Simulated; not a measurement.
# Metal on semiconductor: SiC/MoS2/TaC, part 4 of 6

Is SiC/MoS2/TaC a contact for electrons or for holes? The semiconductor is SiC zinc blende(111), undoped, with its far face capped by hydrogen, and the metal is TaC rock salt(111), with MoS2 3R layers between them (two layers in the relaxed core). After relaxation the nearest pair at the metal is C–S at 2.93 Å, at a slant, too long for a bond. The common net has a side of 3.097 Å, which strains the semiconductor by +0.0 %, the layer between by -2.3 % and the metal by -2.2 %, against typed lattice constants near PBE's. The first steps treat the bulk crystals alone.

PBE+D3(BJ) DFT, plane waves, PAW files (the session's first sound run).

So far. Step 4 (Relaxing the interfaces): The largest force component on a free atom ends at 0.017 eV/Å. The work functions of the outer faces are 2.02 and 6.93 eV.

## Step 5: The contact's transmission, atomic planes in the barrier 3, gap between the electrodes 7.79 Å

This step: PBE DFT, plane waves, PAW files; ballistic transmission by layer matching between semi-infinite leads.

System of this step: SiC/MoS2/TaC. The cell holds 32 atoms: 14 C, 7 Si, 2 S, 1 Mo, 7 Ta and 1 H. Its edges and angles: a = 3.097 Å, b = 3.097 Å, c = 55.250 Å, α = 90.0°, β = 90.0°, γ = 120.0°. Regions: left electrode, 14 atoms (7 C and 7 Si); barrier, 3 atoms (2 S and 1 Mo); right electrode, 14 atoms (7 C and 7 Ta). Vacuum lies along c.

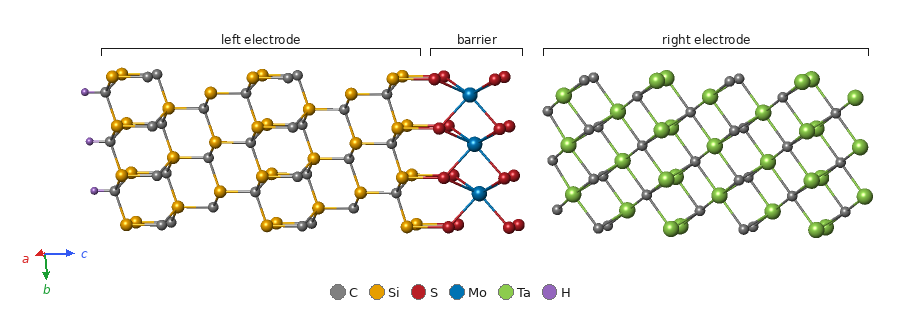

The cell of this step (carbon grey, silicon orange, sulfur red, molybdenum blue, tantalum green, hydrogen purple). Bonds to atoms that aren't drawn are left out. 1×3×1 cells are drawn. Some periodic images of atoms are drawn too.

The semiconductor is one lead and the metal the other. The lead's open channels mark its band edges against the Fermi level.

Input file input.yaml:

```yaml
crystal:
  lattice:
    - [3.097, 0.0, 0.0]
    - [-1.5485, 2.6820806755, 0.0]
    - [0.0, 0.0, 55.2503450614]
  atoms:
    - { symbol: C, position: [0.66666667, 0.33333333, 0.1466054192] }
    - { symbol: Si, position: [0.0, 0.0, 0.1578746418] }
    - { symbol: C, position: [0.0, 0.0, 0.1919871498] }
    - { symbol: Si, position: [0.33333333, 0.66666667, 0.2032563724] }
    - { symbol: C, position: [0.33333333, 0.66666667, 0.2373688804] }
    - { symbol: Si, position: [0.66666667, 0.33333333, 0.248638103] }
    - { symbol: C, position: [0.66666667, 0.33333333, 0.282750611] }
    - { symbol: Si, position: [0.0, 0.0, 0.2940198336] }
    - { symbol: C, position: [0.0, 0.0, 0.3281323416] }
    - { symbol: Si, position: [0.33333333, 0.66666667, 0.3394015642] }
    - { symbol: C, position: [0.33333333, 0.66666667, 0.3735140722] }
    - { symbol: Si, position: [0.66666667, 0.33333333, 0.3847832948] }
    - { symbol: C, position: [0.66666667, 0.33333333, 0.4193635599] }
    - { symbol: Si, position: [0.0, 0.0, 0.4296922558] }
    - { symbol: S, position: [0.0, 0.0, 0.4699422814] }
    - { symbol: Mo, position: [0.66666667, 0.33333333, 0.499781] }
    - { symbol: S, position: [0.0, 0.0, 0.528628965] }
    - { symbol: C, position: [0.33333333, 0.66666667, 0.5707496029] }
    - { symbol: Ta, position: [0.66666667, 0.33333333, 0.5907136498] }
    - { symbol: C, position: [0.0, 0.0, 0.6151190265] }
    - { symbol: Ta, position: [0.33333333, 0.66666667, 0.638590384] }
    - { symbol: C, position: [0.66666667, 0.33333333, 0.6620617415] }
    - { symbol: Ta, position: [0.0, 0.0, 0.6855330989] }
    - { symbol: C, position: [0.33333333, 0.66666667, 0.7090044564] }
    - { symbol: Ta, position: [0.66666667, 0.33333333, 0.7324758139] }
    - { symbol: C, position: [0.0, 0.0, 0.7559471713] }
    - { symbol: Ta, position: [0.33333333, 0.66666667, 0.7794185288] }
    - { symbol: C, position: [0.66666667, 0.33333333, 0.8028898863] }
    - { symbol: Ta, position: [0.0, 0.0, 0.8263612438] }
    - { symbol: C, position: [0.33333333, 0.66666667, 0.8498326012] }
    - { symbol: Ta, position: [0.66666667, 0.33333333, 0.8733039587] }
    - { symbol: H, position: [0.66666667, 0.33333333, 0.1266960413] }
kpoints:
  mp_grid: { grid: [12, 12, 1] }
scf:
  occupations: { method: fermi_dirac, width: 0.1 }
  max_iter: 150
hamiltonian:
  xc: pbe
efield:
  axis: 3
  dipole_correction: true
output:
  transmission:
    kmesh: [18, 18]
    e_range: [-2.5, 2.5]
    de: 0.05
    leads: [[5, 7], [24, 26]]
  dos: { projected: true, e_range: [-6, 5], de: 0.05 }
  write_potential: true
  write_density: true
  volumetric_format: npy
  elf: true
```

Launch:

```bash
dft run input.yaml --threads 4 --pin off --max-ram 16384MiB --backend cpu --events-out ev --progress --plain --runs-dir out
```

Numbers of over 12 decimals in the logs are rounded to 6 here.

The log of the run:

```text
[...]
Crystal: 32 atoms, lattice volume = 458.932 Å³
Basis set: ecut = 420 eV, 8909 PW (Γ)
Bands: 133, of which v1, the nominal top of the filled ones, is band 101 counted from 1 (100 counted from 0)
Symmetry: 6 space group operations
[...]
k-points: 19 of 144 (time reversal used)
[...]
SCF iter   1: F=—  HF=-84274.392855 eV  |F-HF|=—  |Δ(HF+E_count)|=         —  Δρ=1.41e-2  dr2=1.53e2  ethr=1.77e-3  p=-0.172 e·Å  D=-6.78e-2 V/Å  ΔV_dip=3.75 eV  dr2_dipole=1.37e2  V_vac-E_F(+/−)=5.50/1.77 eV  ⟨swp⟩=9.1  Hψ=13695  notcnv=0  defer=35
[...]
SCF iter  12: F=-84273.732502 eV  HF=-84273.732502 eV  |F-HF|=6.82e-8  |Δ(HF+E_count)|=   8.86e-9  Δρ=1.81e-6  dr2=8.01e-8  ethr=4.95e-11  p=-0.095 e·Å  D=-3.76e-2 V/Å  ΔV_dip=2.08 eV  dr2_dipole=4.52e-11  V_vac-E_F(+/−)=4.83/2.77 eV  ⟨swp⟩=15.7  Hψ=9832  notcnv=0
WARN: efield: at this solve's end the planar-averaged density reaches 9.21e-4 e/Å³ inside the ramp window [0.9319, 0.0681] (bound 1e-5 e/Å³); the window's nearer edge stands 3.24 Å from this solve's nearest atom along the axis. Its work functions, free energy, forces, stress, dipole, levels and responses can be off, and this figure does not tell by how much. The cell may have no vacuum along `efield.axis`. A short vacuum, a low `basis.ecutwfc` or `basis.ecutrho_ratio` and negative occupations (`scf.occupations.method`) can put density there. See the manual's quickstart, § The vacuum guard
SCF 1 converged in 12 iterations: F = -84273.732502 eV  dr2 = 8.01e-8
[...]
transmission: 186 of 1850 steps passed
transmission: 370 of 1850 steps passed
[...]
transmission: 1850 of 1850 steps passed
WARN: The output density's exchange-correlation potential varies sharply where the density is thin. Do not read a vacuum level from v_tot or v_xc, or from such a field of the output density. On a cell that repeats whose density bears no net charge and no dipole along the vacuum's axis use v_es (v_loc + v_h of the components); under efield.dipole_correction with no amplitude use v_es + v_field, which holds any externa [...]
SCF converged after 12 iterations
Free energy (F): -84273.732502 eV
[...]
Internal energy: -84273.465045 eV  (E = F + TS)
E sigma→0 (E₀):  -84273.598773 eV
Entropy (-TS):   -0.267457 eV (-8.358 meV/atom)
Fermi energy:    10.728541 eV
Dipole field:    D = -0.037565 V/Å  (p = -0.095274 e·Å, saw-weighted, corrected)
Work function:   Φ+ = 4.8302 eV (in doubt: plateau slope 1.0e-1 eV/Å)   Φ− = 2.7689 eV
[...]
Vacuum region:   at the solve's end the planar-averaged density reaches 9.21e-4 e/Å³ inside the ramp window [0.9319, 0.0681] (bound 1e-5 e/Å³)
[...]
--- Band table (eV; the first three rows and the last of 19) ---
  k-point 0: bands = [... 97 lower, 10.0914, 10.3633, 10.3633, 10.5959, 10.6052, 10.6052, 11.0963, 11.0963, ... 28 higher]
  k-point 1: bands = [... 97 lower, 9.7573, 10.0423, 10.1416, 10.4403, 10.8493, 10.8748, 11.2693, 11.3096, ... 28 higher]
  k-point 2: bands = [... 97 lower, 9.6199, 9.6564, 10.0635, 10.5033, 10.6396, 10.9445, 11.0888, 11.2391, ... 28 higher]
  k-point 18: bands = [... 97 lower, 10.0515, 10.3560, 10.9967, 11.4501, 11.5498, 11.6942, 11.6944, 11.7687, ... 28 higher]
--- Transmission ---
  basis      : 73 plane waves across, 50 finite elements along
  points     : 37, standing for a mesh of 18 x 18
  energies   : 101 from -2.500000 to 2.500000 eV about the Fermi level, 0.050000 eV apart; the leads are filled to 0.000000 eV, and channels, transmission and decay are at 0.000000 eV
  crystal 0  : C1Si1, at the sites [5, 7], period 2.5074 Å, over 15.04 Å; its Hamiltonian steps by up to 148.2 meV: too much for a lead, lay more layers or, if its atoms are ordered, name the step of that order
    offset         : up to 0.0000 Å between an atom of the period and one for which it stands
    channels       : 2.777778e-2 a spin
    conductance    : none, the energies end too early or step too widely for 300 K: set another output.transmission.e_range or a lower de, or, where they end at an eighth of basis.ecutwfc, a higher one
    slowest decay  : 0.0756 /Å at (0.4444, 0.0556)
  crystal 1  : Ta1C1, at the sites [24, 26], period 2.5936 Å, over 15.56 Å; its Hamiltonian steps by up to 24.3 meV
[...]
channels       : 1.240741e0 a spin
[...]
slowest decay  : 0.2973 /Å at (0.3333, 0.3333)
  junction   : crystal 0 to crystal 1, 16.88 to 40.35 Å
    transmission   : 1.340209e-3 a spin
[...]
```

Run time: 2.2 min. Hardware: 4 threads of Arm Neoverse V2, shared host; peak memory 2.4 GiB.

In the SCF lines HF is the Harris–Foulkes energy and dr2 the Hartree energy of the density residual, in eV; the loop may stop once dr2 is under the threshold and the program's other checks hold. Hψ counts applications of the Hamiltonian.

This step gave:

```yaml
free_energy: -84273.7325 eV
fermi_energy: 10.73 eV
level_to_which_the_leads_are_filled: 0 eV from the Fermi level
transmission_at_the_fermi_level_a_spin_zone_mean: 0.001340
channels_of_the_lower_lead: 0.02778
channels_of_the_upper_lead: 1.241
potential_step_in_the_lower_lead: 148.2 meV
potential_step_in_the_upper_lead: 24.3 meV
```

One spin. Transmission, zone mean against energy, zero at the Fermi level:

```
energy (eV)  transmission, zone mean
    -2.5000                   0.0185
    -2.2500                  0.00856
    -2.0000                  0.00179
    -1.7500                   6.2e-4
    -1.5000                   4.4e-6
    -1.2500                        0
    -1.0000                        0
    -0.7500                        0
    -0.5000                        0
    -0.2500                        0
     0.0000                  0.00134
     0.2500                  0.00487
     0.5000                   0.0206
     0.6500                   0.0654
     0.7500                   0.0297
     1.0000                   0.0266
     1.2500                   0.0396
     1.4500                   0.0913
     1.5000                   0.0627
     1.7500                    0.172
     1.9000                    0.208
     2.0000                    0.191
     2.2500                    0.187
     2.4000                    0.320
     2.5000                    0.244
```

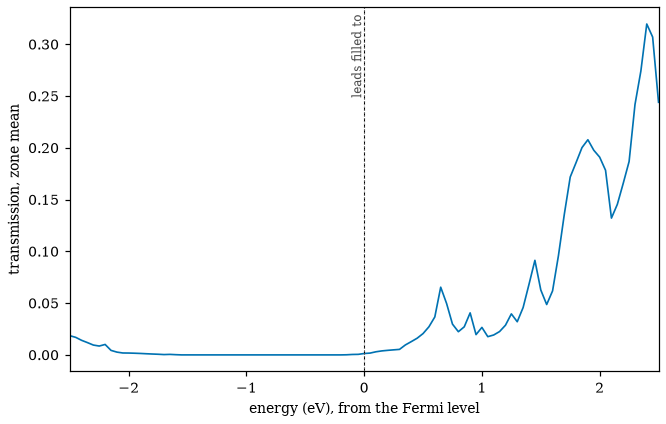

Transmission, zone mean against energy.

One spin. Table of open channels, zone mean by energy, zero at the Fermi level:

```
energy (eV)  lower lead  upper lead
    -2.5000       0.991       0.444
    -2.2500       0.657       0.315
    -2.0000       0.435       0.389
    -1.7500       0.269       0.454
    -1.5000      0.0216       0.645
    -1.2500           0       0.824
    -1.0000           0       0.880
    -0.7500           0        1.01
    -0.5000           0        1.06
    -0.2500           0        1.11
     0.0000      0.0278        1.24
     0.2500      0.0648        1.33
     0.5000       0.139        1.39
     0.7500       0.176        1.51
     1.0000       0.306        1.67
     1.2500       0.343        1.78
     1.5000       0.398        1.71
     1.7500       0.528        1.95
     2.0000       0.602        2.08
     2.2500       0.713        2.15
     2.5000       0.861        2.28
```

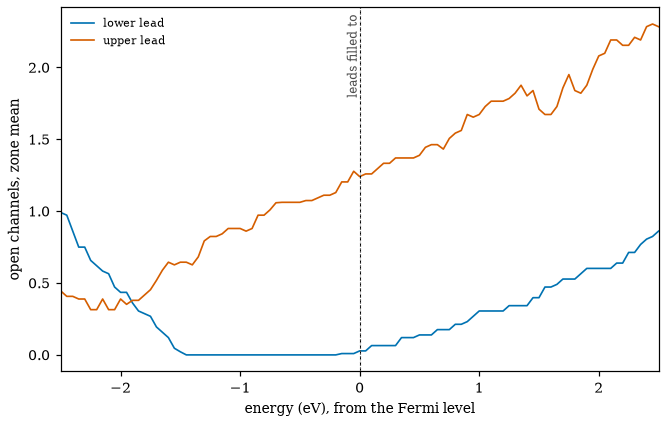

Open channels, zone mean against energy.

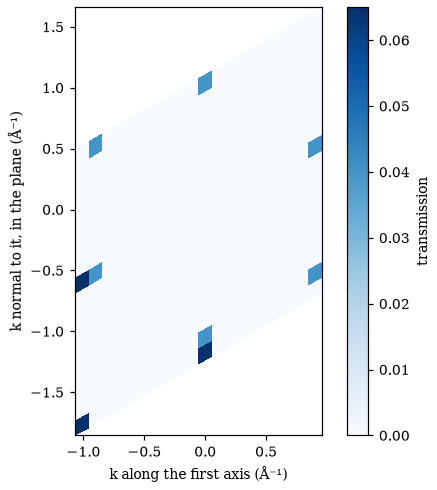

Transmission over k1 and k2. At 0.0000 eV from the Fermi level.

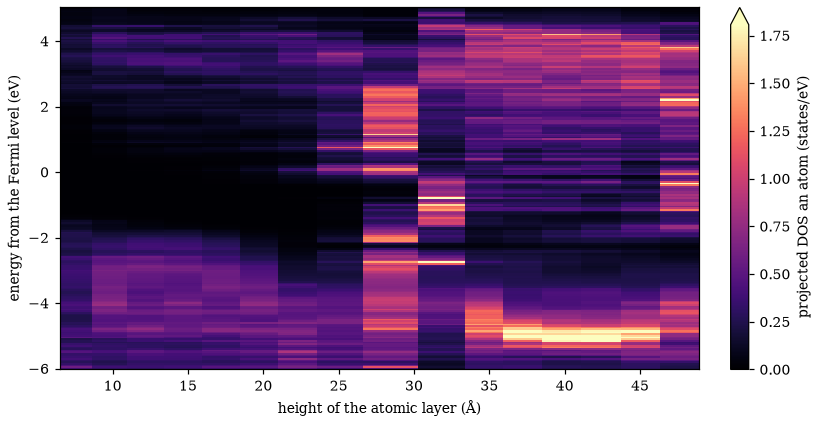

Projected DOS an atom over height of the atomic layer and energy from the Fermi level. Layers: H C Si C Si C Si C Si C Si C Si C Si S Mo S C Ta C Ta C Ta C Ta C Ta C Ta C Ta; projections on atoms miss part of the total, and the computed bands can run out at the top of the range; a column is the mean of 2 neighbouring layers, the last of those left over.

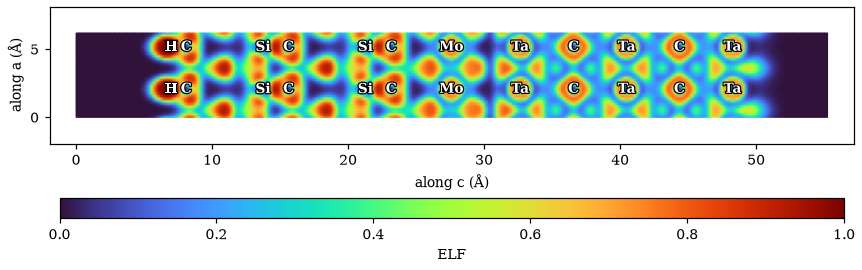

ELF in the ca plane at fractional y = 0.333, with atoms of C and Si and Mo and Ta and H within 0.2 Å of it. It is the smooth field of the valence electrons, not physical close to the nuclei.

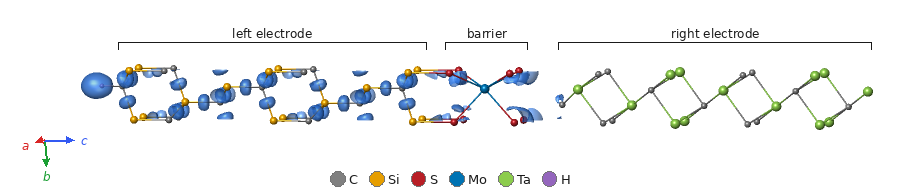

Surface of ELF = 0.85. Bonds to atoms that aren't drawn are left out. H lies hidden behind other atoms in this view.

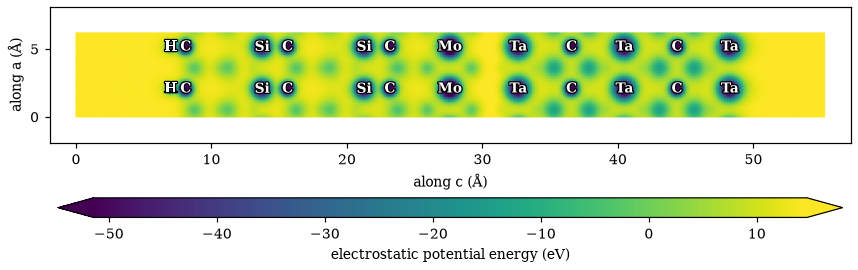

Electrostatic potential energy in the ca plane at fractional y = 0.333, with atoms of C and Si and Mo and Ta and H within 0.2 Å of it. With pseudopotentials it is smooth inside the atoms' cores, unlike the true potential.

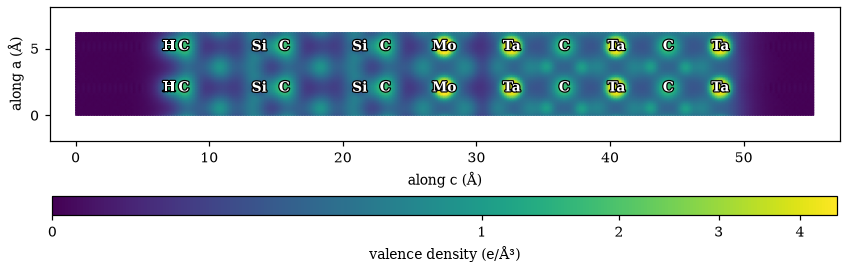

Valence density in the ca plane at fractional y = 0.333, with atoms of C and Si and Mo and Ta and H within 0.2 Å of it. It is the smooth field of the valence electrons, not physical close to the nuclei. The colour scale is stretched toward low values.

The semiconductor's channels close between -1.50 and -0.15 eV. In the worse lead the potential repeats within 148 meV, which the program flags as too much for a lead, so a field runs through the lead, as a polar stacking gives, or the lead is short. At one or more of this run's solves the program warned of density in the dipole ramp over its bound, where dipole, forces and levels can be off.

(Part 4 of 6 ends here.)

[Logs are printed without paths, hosts, clocks, repeated set-up lines and the standing remarks that a program may print on its own settings, such as how far it seeks lower states.]

[Hosts, paths, dates, database ids (printed as entryN), source tags and the programs' standing remarks are cut or masked in the printed files.]
